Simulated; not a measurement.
The system is Al wire along [110], 9 atoms a period.

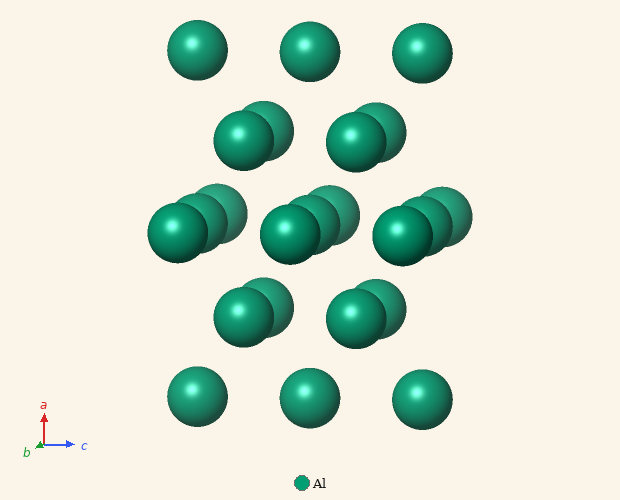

The structure (aluminium teal). 1×1×2 cells are drawn. Some periodic images of atoms are drawn too.

The cell holds 9 atoms: 9 Al. Cell: a = 14.880 Å, b = 12.513 Å, c = 2.681 Å, α = 90.0°, β = 90.0°, γ = 90.0°. Vacuum lies along a and b. The structure's axis is c.

```xyz
9
Lattice="14.8800 0.0000 0.0000 0.0000 12.5130 0.0000 0.0000 0.0000 2.6811" Properties=species:S:1:pos:R:3
Al    3.3549    6.2567    0.0000
Al    7.4400    3.4508    0.0000
Al    7.4400    6.2567    0.0000
Al   11.5251    6.2567    0.0000
Al    5.3566    4.8459    1.3406
Al    5.3566    7.6675    1.3406
Al    9.5234    4.8459    1.3406
Al    9.5234    7.6675    1.3406
Al    7.4400    9.0626    0.0000
```

Level of theory: DFT PBE, plane waves, PAW; bands of a perfect wire; PAW set soft_1. Settings: cutoff 420 eV, 1×1×30 k-mesh, smearing width 0.05 eV, PAW set soft 1.

Predict the electronic bands.

The cell holds 27 valence electrons, an odd number, so without spin polarisation at least one band is left partly filled and the system must be a metal. Of the bands kept, 2 cross the Fermi level on this path.

The electronic bands at the labelled points (eV, zero at the Fermi level):

| point | band 11 | band 12 | band 13 | band 14 | band 15 | band 16 | band 17 | band 18 |
| --- | --- | --- | --- | --- | --- | --- | --- | --- |
| Γ | -2.86 | -2.10 | -1.35 | -1.12 | 0.38 | 0.63 | 0.73 | 1.57 |
| Z | -0.95 | -0.63 | -0.47 | -0.19 | 0.43 | 0.97 | 1.64 | 1.69 |

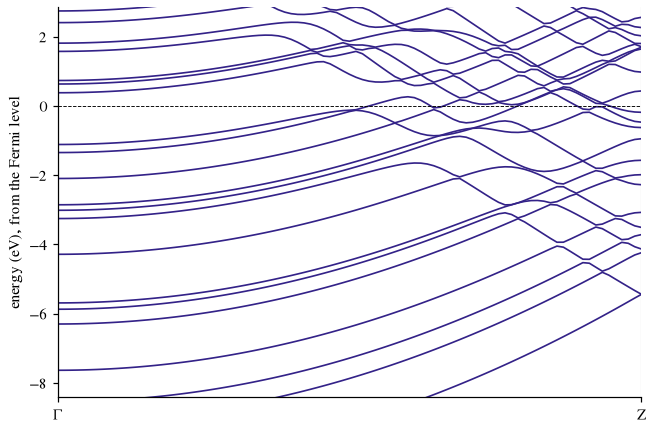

Electronic bands along the path.

Measured cost of this study's runs, whether or not they are used above (PBE, Al, 9 atoms, cutoff 420 eV), all on 4 threads of Arm Neoverse V1, shared host:

| run | k-mesh | wall time |
| --- | --- | --- |
| cell relaxation | 1×1×29 | 21 s |
| SCF, bands and DOS | 1×1×30 | 13 s |

[Logs are printed without paths, hosts, clocks, repeated set-up lines and the standing remarks that a program may print on its own settings, such as how far it seeks lower states.]

[Hosts, paths, dates, database ids (printed as entryN), source tags and the programs' standing remarks are cut or masked in the printed files.]
